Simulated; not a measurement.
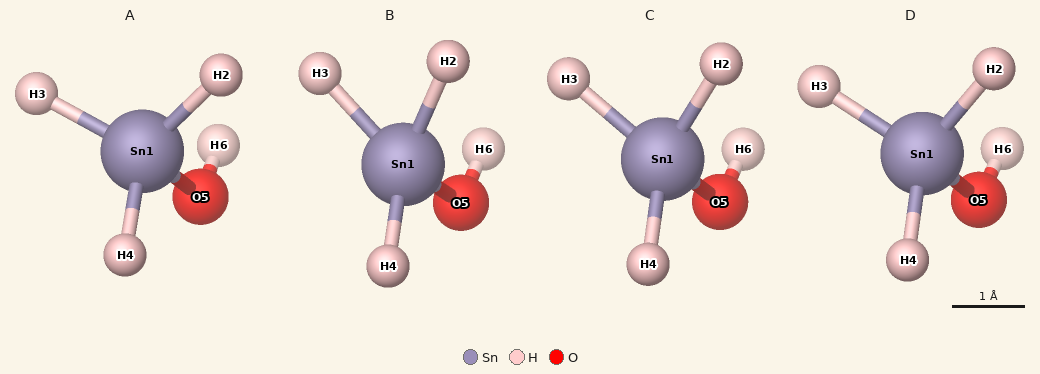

4 geometries from one relaxation of SnH₄O, in shuffled order. Style: ball-and-stick. Shown from a free direction.

The run was meant to prepare an end point of a later path (reaction) calculation, from a guessed geometry; whether the relaxed structure still is that end point isn't judged here.

These are results of RKS PBE0/def2-mTZVP, not measurements. Set-up: no spin polarisation; force threshold 0.03 eV/Å; at most 50 steps.

### Put them in the order of the run, from the start to the converged end.

B, C, D, A. They are steps 0, 1, 2, 4, at +0.965 eV, +0.355 eV, +0.058 eV relative to the last. After 4 geometry steps the energy has fallen by 0.965 eV. The largest force component goes from 1.8 to 0.019 eV/Å. The largest moves after the best rigid fit, 0.51 Å, are those of H2 and H3. By element the largest moves are H 0.51 Å, Sn 0.19 Å, O 0.11 Å. Near-neighbour distances that change, for instance: Sn1–H4 1.685 → 1.702 Å, Sn1–O5 1.976 → 1.984 Å. Bond angles that change, for instance: H2–Sn1–H3 68.5° → 110.7°, H3–Sn1–H4 122.9° → 112.3°, H2–Sn1–H4 122.2° → 112.5°.

Cost: the PBE0/def2-mTZVP relaxation behind this (6 atoms in its input) took 14 s of wall time on one thread of Intel Xeon 6975P-C (Granite Rapids), with a peak memory of 0.14 GiB. The command was `dft run input.yaml --threads 1 --pin off --max-ram 2048MiB --backend cpu --events-out ev --progress --plain --runs-dir out`. The host was shared, and the program was a development build.
